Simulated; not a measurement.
# Band gap of MoSi2N4/MoSi2N4 (MoSi2N4 type bilayer) from density functionals to GW

Aim: the gap of MoSi2N4/MoSi2N4 (MoSi2N4 type bilayer) at several levels of theory on one structure, with the time that each takes.

Program: an electronic-structure code. Level of theory: density functionals, hybrids and G0W0, plane waves, PAW. Results are calculated unless marked as measured.

### 1. The starting structure

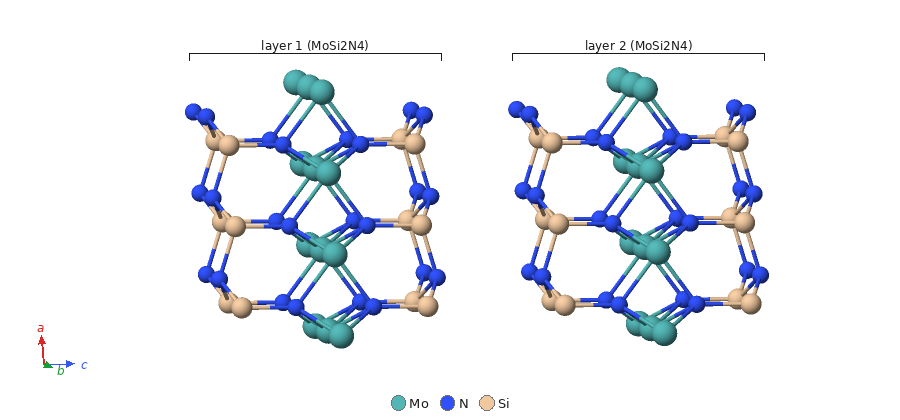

The cell as given, from the side, with the c axis across the page (molybdenum teal, nitrogen blue, silicon light orange). 3×2×1 cells are drawn. Bonds to atoms that aren't drawn are left out. Some periodic images of atoms are drawn too.

The cell holds 14 atoms: 2 Mo, 8 N and 4 Si. Cell: a = 2.893 Å, b = 2.893 Å, c = 57.900 Å, α = 90.0°, β = 90.0°, γ = 120.0°. Regions: layer 1 (MoSi2N4), 7 atoms (1 Mo, 4 N and 2 Si); layer 2 (MoSi2N4), 7 atoms (1 Mo, 4 N and 2 Si). Vacuum lies along c.

As a file:

```xyz
14
Lattice="2.8930 0.0000 0.0000 -1.4465 2.5054 0.0000 0.0000 0.0000 57.9000" Properties=species:S:1:pos:R:3
Mo    0.0000    0.0000   23.7668
N     0.0000    1.6703   25.0100
N     0.0000    1.6703   22.5232
Si    0.0000    1.6703   26.7491
Si    0.0000    1.6703   20.7835
N     1.4465    0.8351   27.2583
N     1.4465    0.8351   20.2724
Mo    0.0000    0.0000   34.1332
N     0.0000    1.6703   35.3768
N     0.0000    1.6703   32.8900
Si    0.0000    1.6703   37.1165
Si    0.0000    1.6703   31.1509
N     1.4465    0.8351   37.6276
N     1.4465    0.8351   30.6417
```

The structure was relaxed with PBE-D3(BJ). At the settings of the band run the largest force is still 0.13 eV/Å. The runs that relaxed it are not among those shown. The Coulomb interaction is cut off across the vacuum.

### 2. PBE on the 9×9×1 mesh

The cheap functional maps the bands first; the places of the edges decide which points the dearer methods must see.

This step: DFT, PBE, plane waves, PAW; PAW set soft_1.

Input file input.yaml:

```yaml
crystal:
  lattice:
    - [2.8930144177, 0.0, 0.0]
    - [-1.4465072088, 2.5054239792, 0.0]
    - [0.0, 0.0, 57.9]
  atoms:
    - { symbol: Mo, position: [0.0, 0.0, 0.4104804936] }
    - { symbol: "N", position: [0.3333333333, 0.6666666667, 0.4319520247] }
    - { symbol: "N", position: [0.3333333333, 0.6666666667, 0.3890019749] }
    - { symbol: Si, position: [0.3333333333, 0.6666666667, 0.4619885964] }
    - { symbol: Si, position: [0.3333333333, 0.6666666667, 0.3589549054] }
    - { symbol: "N", position: [0.6666666667, 0.3333333333, 0.4707827309] }
    - { symbol: "N", position: [0.6666666667, 0.3333333333, 0.3501284131] }
    - { symbol: Mo, position: [0.0, 0.0, 0.5895195064] }
    - { symbol: "N", position: [0.3333333333, 0.6666666667, 0.6109980251] }
    - { symbol: "N", position: [0.3333333333, 0.6666666667, 0.5680479753] }
    - { symbol: Si, position: [0.3333333333, 0.6666666667, 0.6410450946] }
    - { symbol: Si, position: [0.3333333333, 0.6666666667, 0.5380114036] }
    - { symbol: "N", position: [0.6666666667, 0.3333333333, 0.6498715869] }
    - { symbol: "N", position: [0.6666666667, 0.3333333333, 0.5292172691] }
  periodic: [true, true, false]
kpoints:
  mp_grid: { grid: [9, 9, 1] }
  band_path:
    path:
      - [0, 0, 0]
      - [0.5, 0, 0]
      - [0.3333333333333, 0.3333333333333, 0]
      - [0, 0, 0]
    npoints: 10
hamiltonian:
  xc: pbe
  pseudopotentials: { kind: paw, paw: { folder: soft_1 } }
scf:
  occupations: { method: fermi_dirac, width: 0.02 }
  n_extra_bands: 8
output:
  eigenvalues: true
  forces: true
  stress: true
  write_density: true
  write_potential: true
  elf: true
  volumetric_format: npy
```

The run is started by

```bash
dft run input.yaml --threads 8 --pin off --max-ram 17510MiB --backend cpu --events-out ev --progress --plain --runs-dir out
```

Numbers of over 12 decimals in the logs are rounded to 6 here.

Log:

```text
scf.n_extra_bands = 8 over 42 filled bands (N_el = 84.0): the run solves 50 bands
Engine: dft, aarch64-unknown-linux-gnu
Pseudopotentials: kind: paw
Pseudopotential: Mo, paw, valence charge 14, recommended cutoff 420 eV (normal), soft_1/Mo.paw
Pseudopotential: N, paw, valence charge 5, recommended cutoff 420 eV (normal), soft_1/N.paw
Pseudopotential: Si, paw, valence charge 4, recommended cutoff 420 eV (normal), soft_1/Si.paw
Functional definition: PBE
  parameter kappa = 0.804
  parameter beta = 0.066725
  exchange = pbe_x(kappa = kappa, mu = beta*pi^2/3)
  correlation = pbe_c(beta = beta)
Crystal: 14 atoms, lattice volume = 419.672 Å³
Basis set: ecut = 420 eV, 8173 PW (Γ), exchange–correlation on 40×40×800 points (8 copies of the dense FFT grid, shifted against one another)
Bands: 50, of which v1, the nominal top of the filled ones, is band 42 counted from 1 (41 counted from 0)
Symmetry: 12 space group operations
Space group: P-6m2 (ITA 187), of the structure as read, at distance tolerance 7.5e-5 Å
k-points: 12 of 81 (time reversal used)
Non-local potential: Mo, projectors of the file, l = 0: 3, l = 1: 2, l = 2: 2, l = 3: 1
Non-local potential: N, projectors of the file, l = 0: 2, l = 1: 2, l = 2: 1
Non-local potential: Si, projectors of the file, l = 0: 2, l = 1: 2, l = 2: 1
PAW form: soft (Blöchl's): semilocal exchange-correlation on the pseudo side does not see the compensation charge
PAW one-centre angular grid: Mo, 590 points (default); XC on 64 Gauss nodes
PAW one-centre angular grid: N, 110 points (default); XC on 64 Gauss nodes
PAW one-centre angular grid: Si, 110 points (default); XC on 64 Gauss nodes
Initial density: superposition of atomic densities (neutral atoms: chi_scale 0, normalization atom)
Initial wavefunctions: pseudopotential atomic-orbital guess
Functional: x = pbe(κ = 0.804, μ = 0.219515), c = pbe(β = 0.066725)
SCF iter   1: F=—  HF=-15559.698977 eV  |F-HF|=—  |Δ(HF+E_count)|=         —  Δρ=1.21e-1  dr2=7.33e1  ethr=3.10e-3  ⟨swp⟩=14.4  Hψ=4712  notcnv=0
preconditioner: auto → Resta (q_TF=auto, 2.087 Å⁻¹)  ε∞=2.3  [insulator: Δε(μ)=1.972 eV  Ē_g=12.977 eV  σ=0.020 eV  W_gap=1.00  n_scr=38 (ndim 8)  ℏωp=14.9 eV  f_vac=0.638  D(μ)=0.00/eV (n_scr^D=0)  ε∞_Penn≈2.3  vacuum switching on, ρ_ref=1.2e-2 e/Å³]
SCF iter   2: F=—  HF=-15544.305304 eV  |F-HF|=—  |Δ(HF+E_count)|=    1.54e1  Δρ=6.80e-2  dr2=2.86e1  ethr=3.10e-3  ⟨swp⟩=6.8  Hψ=2423  notcnv=0  defer=22
SCF iter   3: F=—  HF=-15540.632347 eV  |F-HF|=—  |Δ(HF+E_count)|=    3.67e0  Δρ=2.52e-2  dr2=2.73e0  ethr=3.10e-3  ⟨swp⟩=5.2  Hψ=1811  notcnv=0  defer=27
SCF iter   4: F=—  HF=-15540.159769 eV  |F-HF|=—  |Δ(HF+E_count)|=   4.73e-1  Δρ=1.09e-2  dr2=3.02e-1  ethr=3.10e-3  ⟨swp⟩=3.1  Hψ=905  notcnv=0  defer=30
SCF iter   5: F=—  HF=-15540.209492 eV  |F-HF|=—  |Δ(HF+E_count)|=   4.97e-2  Δρ=4.92e-3  dr2=1.39e-1  ethr=3.59e-4  ⟨swp⟩=3.5  Hψ=1300  notcnv=0  defer=30
SCF iter   6: F=—  HF=-15540.185149 eV  |F-HF|=—  |Δ(HF+E_count)|=   2.43e-2  Δρ=1.77e-3  dr2=1.56e-2  ethr=1.65e-4  ⟨swp⟩=3.8  Hψ=1159  notcnv=0  defer=30
SCF iter   7: F=—  HF=-15540.186223 eV  |F-HF|=—  |Δ(HF+E_count)|=   1.07e-3  Δρ=7.07e-4  dr2=8.21e-3  ethr=1.86e-5  ⟨swp⟩=3.2  Hψ=1625  notcnv=0  defer=30
SCF iter   8: F=—  HF=-15540.185346 eV  |F-HF|=—  |Δ(HF+E_count)|=   8.77e-4  Δρ=4.07e-4  dr2=5.52e-4  ethr=9.78e-6  ⟨swp⟩=3.6  Hψ=886  notcnv=0  defer=30
SCF iter   9: F=—  HF=-15540.185286 eV  |F-HF|=—  |Δ(HF+E_count)|=   6.00e-5  Δρ=1.30e-4  dr2=9.98e-5  ethr=6.57e-7  ⟨swp⟩=3.2  Hψ=1319  notcnv=0  defer=30
SCF iter  10: F=—  HF=-15540.185093 eV  |F-HF|=—  |Δ(HF+E_count)|=   1.93e-4  Δρ=7.37e-5  dr2=2.27e-5  ethr=1.19e-7  ⟨swp⟩=3.4  Hψ=1470  notcnv=0  defer=30
SCF iter  11: F=—  HF=-15540.185089 eV  |F-HF|=—  |Δ(HF+E_count)|=   4.11e-6  Δρ=2.48e-5  dr2=3.51e-6  ethr=2.70e-8  ⟨swp⟩=2.9  Hψ=1253  notcnv=0  defer=30
SCF iter  12: F=—  HF=-15540.185089 eV  |F-HF|=—  |Δ(HF+E_count)|=   4.41e-7  Δρ=8.39e-6  dr2=2.86e-7  ethr=4.18e-9  ⟨swp⟩=3.2  Hψ=1192  notcnv=0  defer=30
SCF iter  13: F=-15540.185089 eV  HF=-15540.185089 eV  |F-HF|=2.85e-8  |Δ(HF+E_count)|=   1.03e-8  Δρ=2.83e-6  dr2=3.62e-8  ethr=1.19e-10  ⟨swp⟩=31.7  Hψ=8446  notcnv=0
SCF 1 converged in 13 iterations: F = -15540.185089 eV  dr2 = 3.62e-8
[...]
NSCF: frozen V_eff on 31 k-points
WARN: The output density's exchange-correlation potential varies sharply where the density is thin. Do not read a vacuum level from v_tot or v_xc, or from such a field of the output density. On a cell that repeats whose density bears no net charge and no dipole along the vacuum's axis use v_es (v_loc + v_h of the components); under efield.dipole_correction with no amplitude use v_es + v_field, which holds any externa [...]
SCF converged after 13 iterations
Free energy (F): -15540.185089 eV
Harris-Foulkes:  -15540.185089 eV  (|F-HF|=2.85e-8)
Internal energy: -15540.185089 eV  (E = F + TS)
E sigma→0 (E₀):  -15540.185089 eV
Fermi energy:    -4.485355 eV
--- Per-component energies (eV) ---
  E_band       = -1629.426172
  E_kinetic    = 2075.197573
  E_local      = -706937.336428  (includes V_loc(G=0)·N_el)
  E_nonlocal   = 656.476741
  E_hartree    = 352155.331714
  E_xc         = -1064.053951
  E_vxc        = -1246.990342  (∫ρ·V_xc dr)
  E_paw        = -9494.508605  (= ΣΔE_a)
  E_vpaw       = -487.474497  (= ΣTr[D̂ρ^β])
  E_aug_tail   = 0.007266  (compensation charges beyond the density's cutoff)
  E_ewald      = 347068.700602
  E_smearing   = -0.000000  (= −TS)
  E_closure    = 0.000000  (closes the sum)
  Σ components = -15540.185089   (vs F -15540.185089, Δ=0.00e0)
--- Forces (eV/Å), atoms counted from 1 ---
  atom   1  Mo    -0.00000000     0.00000000    -0.01101996
  atom   2  N      0.00000000     0.00000000     0.00348060
  atom   3  N      0.00000000     0.00000000    -0.00873308
  atom   4  Si     0.00000000     0.00000000     0.05051505
  atom   5  Si     0.00000000     0.00000000    -0.13406792
  atom   6  N     -0.00000000    -0.00000000     0.02657202
  atom   7  N     -0.00000000    -0.00000000    -0.06798545
  atom   8  Mo     0.00000000     0.00000000     0.01101996
  atom   9  N      0.00000000     0.00000000     0.00873308
  atom  10  N      0.00000000     0.00000000    -0.00348060
  atom  11  Si     0.00000000     0.00000000     0.13406792
  atom  12  Si     0.00000000     0.00000000    -0.05051505
  atom  13  N      0.00000000    -0.00000000     0.06798545
  atom  14  N     -0.00000000    -0.00000000    -0.02657202
  max |Σ_I F_I| component: 1.48e-15 eV/Å
--- 2D stress c σ (N/m, compression-positive) ---
        8.848320       0.000000       0.000000
        0.000000       8.848320       0.000000
        0.000000       0.000000       0.000000
  P = ½ c Tr σ = 8.8483 N/m
--- Band table (eV; the first three rows and the last of 12) ---
  k-point 0: bands = [... 38 lower, -7.8418, -7.5477, -5.4103, -5.3479, -2.5637, -2.5637, -2.5635, -2.5635, ... 4 higher]
  k-point 1: bands = [... 38 lower, -7.5775, -7.4201, -5.6465, -5.6189, -2.7592, -2.6997, -2.6048, -2.6045, ... 4 higher]
  k-point 2: bands = [... 38 lower, -7.7138, -7.5298, -6.3495, -6.3406, -2.6737, -2.6556, -2.6551, -2.6080, ... 4 higher]
  k-point 11: bands = [... 38 lower, -7.6624, -7.4934, -5.7115, -5.6882, -3.5959, -3.5959, -1.3030, -1.2687, ... 4 higher]
```

The job ended after 11 s (8 threads of Arm Neoverse V2, shared host; peak memory 1.5 GiB; 87 s of CPU time).

This step gave:

```yaml
filled_bands: 42
gap: 1.752 eV
valence_top_at: Γ
conduction_bottom_at: K
least_direct_gap: 2.092 eV
cell_height: 57.9 Å
thickness_between_outer_atoms: 17.36 Å
ionisation_potential_top_face: 5.348 eV
electron_affinity_top_face: 3.596 eV
```

The gap is indirect, with the least direct gap 0.34 eV higher.

### 3. PBE+SOC on the 9×9×1 mesh

Spin-orbit coupling can split or shift the edges; a non-collinear run measures by how much.

This step: DFT, PBE with spin-orbit coupling, plane waves, PAW; PAW set soft_1.

Changes to input.yaml since step 2:

```diff
@@ -24,14 +24,13 @@
   band_path:
-    path:
-      - [0, 0, 0]
-      - [0.5, 0, 0]
-      - [0.3333333333333, 0.3333333333333, 0]
-      - [0, 0, 0]
-    npoints: 10
+    path: [[0.0, 0.0, 0.0], [0.5, 0.0, 0.0], [0.3333333333, 0.3333333333, 0.0]]
+    npoints: 1
 hamiltonian:
   xc: pbe
-  pseudopotentials: { kind: paw, paw: { folder: soft_1 } }
+  pseudopotentials: { kind: paw_fr, paw: { folder: soft_1 } }
 scf:
-  occupations: { method: fermi_dirac, width: 0.02 }
-  n_extra_bands: 8
+  occupations: { method: fixed }
+  n_extra_bands: 16
+magnetization:
+  noncollinear: true
+  spin_orbit: true
 output:
@@ -40,5 +39 @@
   stress: true
-  write_density: true
-  write_potential: true
-  elf: true
-  volumetric_format: npy
```

Log:

```text
[...]
non-collinear run that drives no moment, with spin-orbit: no starting moment large enough to seed its density (crystal.atoms[].spin), no starting occupations that ask for one, no magnetisation constraint and no magnetic field, so the semilocal B_xc is pinned to zero
Crystal: 14 atoms, lattice volume = 419.672 Å³
Basis set: ecut = 420 eV, 8173 PW (Γ), exchange–correlation on 40×40×800 points (8 copies of the dense FFT grid, shifted against one another)
Bands: 100, of which v1, the nominal top of the filled ones, is band 84 counted from 1 (83 counted from 0)
Symmetry: 12 space group operations + 12 with time reversal
[...]
k-points: 12 of 81 (time reversal used)
Projection manifold: j_resolved (fully-relativistic pseudo-atomic orbitals)
[...]
atom  10  N      0.00000000     0.00000000    -0.00339445
  atom  11  Si     0.00000000     0.00000000     0.13390202
  atom  12  Si     0.00000000     0.00000000    -0.05026063
  atom  13  N     -0.00000000    -0.00000000     0.06787447
  atom  14  N      0.00000000    -0.00000000    -0.02652834
  max |Σ_I F_I| component: 1.45e-15 eV/Å
--- 2D stress c σ (N/m, compression-positive) ---
        8.837854       0.000000       0.000000
        0.000000       8.837854       0.000000
        0.000000       0.000000       0.000000
  P = ½ c Tr σ = 8.8379 N/m
--- Band table (eV; the first three rows and the last of 12) ---
  k-point 0: bands = [... 80 lower, -5.4101, -5.4101, -5.3478, -5.3478, -2.6129, -2.6129, -2.6126, -2.6126, ... 12 higher]
  k-point 1: bands = [... 80 lower, -5.6462, -5.6462, -5.6186, -5.6186, -2.7735, -2.7735, -2.7203, -2.7203, ... 12 higher]
  k-point 2: bands = [... 80 lower, -6.3486, -6.3486, -6.3397, -6.3397, -2.7116, -2.7116, -2.6833, -2.6833, ... 12 higher]
  k-point 11: bands = [... 80 lower, -5.7761, -5.7515, -5.6458, -5.6235, -3.5985, -3.5985, -3.5957, -3.5957, ... 12 higher]
[key lines of the parts left out:]
SCF converged after 11 iterations
Magnetization: |M| = 0.0000 μB,  M = (+0.0000, +0.0000, +0.0000) μB
Free energy (F): -15542.534401 eV
Fermi energy:    -5.347760 eV
```

Run time: 53 s. Hardware: 8 threads; peak memory 6.1 GiB; 6.8 min of CPU time.

Numbers from this step:

```
gap                             : 1.749 eV
valence top at                  : Γ
conduction bottom at            : K
least direct gap                : 2.025 eV
cell height                     : 57.9 Å
thickness between outer atoms   : 17.36 Å
ionisation potential (top face) : 5.348 eV
electron affinity (top face)    : 3.598 eV
```

The gap is that of PBE.

### 4. HSE06 on the 6×6×1 mesh

The screened hybrid is the usual rung above semilocal functionals: a quarter of exact exchange, cut off beyond a few ångström.

This step: DFT, HSE06, plane waves, PAW; PAW set soft_1.

Changes to input.yaml since step 3:

```diff
@@ -22,3 +22,3 @@
 kpoints:
-  mp_grid: { grid: [9, 9, 1] }
+  mp_grid: { grid: [6, 6, 1] }
   band_path:
@@ -27,13 +27,8 @@
 hamiltonian:
-  xc: pbe
-  pseudopotentials: { kind: paw_fr, paw: { folder: soft_1 } }
+  xc: hse06
+  pseudopotentials: { kind: paw, paw: { folder: soft_1 } }
 scf:
   occupations: { method: fixed }
-  n_extra_bands: 16
-magnetization:
-  noncollinear: true
-  spin_orbit: true
+  n_extra_bands: 8
 output:
   eigenvalues: true
-  forces: true
-  stress: true
```

Log:

```text
[...]
davidson cushion auto → on  (no smearing: the cushion is to keep the highest requested band from converging to the state above it; pin scf.eigensolver.cushion to override)
Crystal: 14 atoms, lattice volume = 419.672 Å³
Basis set: ecut = 420 eV, 8173 PW (Γ)
Bands: 50, of which v1, the nominal top of the filled ones, is band 42 counted from 1 (41 counted from 0)
[... 1 set-up line as in the run before ...]
[...]
k-points: 7 of 36 (time reversal used)
[...]
k-point 0: bands = [... 38 lower, -8.8001, -8.5011, -6.0038, -5.9451, -2.2616, -2.2616, -2.2613, -2.2613, ... 4 higher]
  k-point 1: bands = [... 38 lower, -8.5778, -8.4239, -6.6521, -6.6402, -2.4719, -2.4011, -2.3577, -2.3573, ... 4 higher]
  k-point 2: bands = [... 38 lower, -8.6136, -8.3903, -7.3716, -7.3392, -2.2538, -2.2531, -2.2413, -2.1888, ... 4 higher]
  k-point 6: bands = [... 38 lower, -8.6568, -8.4712, -6.2406, -6.2207, -3.6303, -3.6303, -0.8501, -0.8133, ... 4 higher]
  the weakly bound empty levels are not read free of the cell's end (exact_exchange)
[key lines of the parts left out:]
Free energy (F): -15545.811624 eV
Fermi energy:    -5.945056 eV
```

The job ended after 70 s (8 threads; peak memory 6.9 GiB; 8.4 min of CPU time).

Numbers from this step:

| Property | Result |
| --- | --- |
| gap | 2.315 eV |
| valence top at | Γ |
| conduction bottom at | K |
| least direct gap | 2.590 eV |
| ionisation potential (top face) | 5.945 eV |
| electron affinity (top face) | 3.630 eV |

The gap stands +0.56 eV against PBE.

### 5. G0W0@PBE, 6×6×1 mesh, 388 empty bands, screening to 55 eV, PAW set soft_1 files

G0W0 replaces the xc potential by the self-energy, built once from these orbitals. Only a window of levels is corrected, while the sums run over the empty bands that the input names. This step takes PAW set soft_1 files.

This step: G0W0 on PBE, plane waves, PAW; PAW set soft_1.

Changes to input.yaml since step 4:

```diff
@@ -23,7 +23,4 @@
   mp_grid: { grid: [6, 6, 1] }
-  band_path:
-    path: [[0.0, 0.0, 0.0], [0.5, 0.0, 0.0], [0.3333333333, 0.3333333333, 0.0]]
-    npoints: 1
 hamiltonian:
-  xc: hse06
+  xc: pbe
   pseudopotentials: { kind: paw, paw: { folder: soft_1 } }
@@ -31,4 +28,8 @@
   occupations: { method: fixed }
-  n_extra_bands: 8
-output:
-  eigenvalues: true
+  convergence: { dr2_threshold: 1.0e-10 }
+gw:
+  n_empty_bands: 388
+  ecut_chi: 55.0
+  qp_bands: [v4, c4]
+  qp_kpoints: band_edges
+  screening: { model: contour_deformation }
```

Log:

```text
[...]
Crystal: 14 atoms, lattice volume = 419.672 Å³
Basis set: ecut = 420 eV, 8173 PW (Γ)
Bands: 56, of which v1, the nominal top of the filled ones, is band 42 counted from 1 (41 counted from 0)
[... 1 set-up line as in the run before ...]
[...]
k-points: 7 of 36 (time reversal used)
[...]
0    46     -2.5644   -15.2358    -3.8077   -20.2138  0.7529    -1.3582    -1.3941  root
[...]
6    43     -3.5986   -17.2280    -3.2416   -21.5659  0.7565    -2.4771    -2.5024  root
     6    44     -3.5986   -17.2280    -3.2416   -21.5659  0.7565    -2.4771    -2.5024  root
     6    45     -1.3032   -15.8953    -5.0264   -22.0581  0.7334    -0.1158    -0.1668  root
     6    46     -1.2689   -16.1717    -5.0611   -22.3836  0.7304    -0.0640    -0.1182  root
[key lines of the parts left out:]
SCF converged after 17 iterations
Free energy (F): -15540.181558 eV
Fermi energy:    -5.350166 eV
```

Wall time 3.4 min (8 threads); peak memory 7.7 GiB; 26 min of CPU time.

Numbers from this step:

```
bands summed                                 : 430
plane waves in the screening matrix          : 389
G0W0 gap on the mesh                         : 2.528 eV
k of the valence top                         : 0, 0, 0
k of the conduction bottom                   : 0.3333, 0.3333, 0
starting gap on the mesh                     : 1.752 eV
least direct G0W0 gap on the computed points : 2.824 eV
```

The gap on the mesh goes from 1.75 eV to 2.53 eV, a correction of +0.78 eV. Between the two edge states, bare exchange in place of the xc potential would open the gap by 5.46 eV, and correlation takes back 4.68 eV.

### 6. All levels together

Times are wall times on 8 threads of Arm Neoverse V2, shared host, good to a factor of about two. G0W0 rows are gaps on the mesh, lowered by the amount that the mesh misses the start's edges, a rough step that assumes the same correction there, and left as they are where G0W0 moved an edge. Each GW time includes its own self-consistent start, and the row with a band path holds that path's cost.

| level | mesh | empty bands, cutoff | gap (eV) | least direct gap (eV) | time |
| --- | --- | --- | --- | --- | --- |
| PBE | 9×9×1 | - | 1.75 | 2.09 | 11 s |
| PBE+SOC | 9×9×1 | - | 1.75 | 2.02 | 53 s |
| HSE06 | 6×6×1 | - | 2.31 | 2.59 | 70 s |
| G0W0@PBE | 6×6×1 | 388, 55 eV | 2.53 | - | 3.4 min |

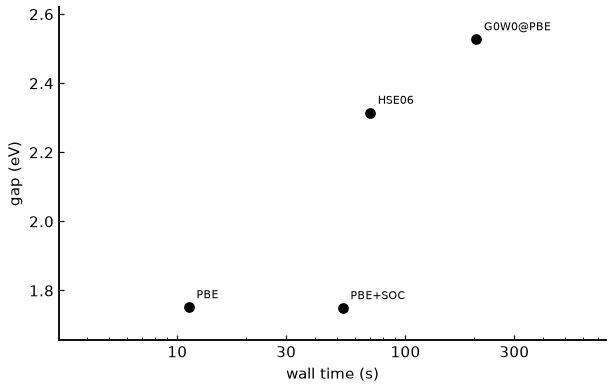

Gap against wall time for each level.

### 7. Results

| Item | Value |
| --- | --- |
| PBE | 1.75 eV |
| PBE+SOC | 1.75 eV |
| HSE06 | 2.31 eV |
| G0W0@PBE | 2.53 eV (430 bands) |
| how G0W0 is read | gap on the mesh, lowered by the amount that the mesh misses the start's edges, a rough step that assumes the same correction there |
| known limits | not at the basis limit; coarse mesh for a sheet; no spin-orbit coupling |

What this shows: The lowest rung within 0.25 eV of G0W0@PBE is HSE06 (2.31 eV). Of the functionals, HSE06 lies nearest G0W0@PBE (−0.21 eV), at 0.34 times its time. Spin-orbit coupling changes the PBE gap by −0.003 eV; only rows marked SOC hold it. Bands and cutoff are finite, so the gap is not at the basis limit. The miss can reach some tenths of an eV and take either sign; the mesh is an error of its own. The mesh in the plane is coarse for a sheet; gap and any exciton binding can still move on denser ones.

[Paths, hosts, dates, memory and timing lines, banners, echoed tables and standing remarks are left out of the program output.]

[Logs are printed without paths, hosts, clocks, repeated set-up lines and the standing remarks that a program may print on its own settings, such as how far it seeks lower states.]

[Runs of the session that timed out or met a known fault of the program may be left out.]

[Cells called generated may have been cut or substituted from an entry of the Crystallography Open Database or the Materials Project.]

[Hosts, paths, dates, database ids (printed as entryN), source tags and the programs' standing remarks are cut or masked in the printed files.]
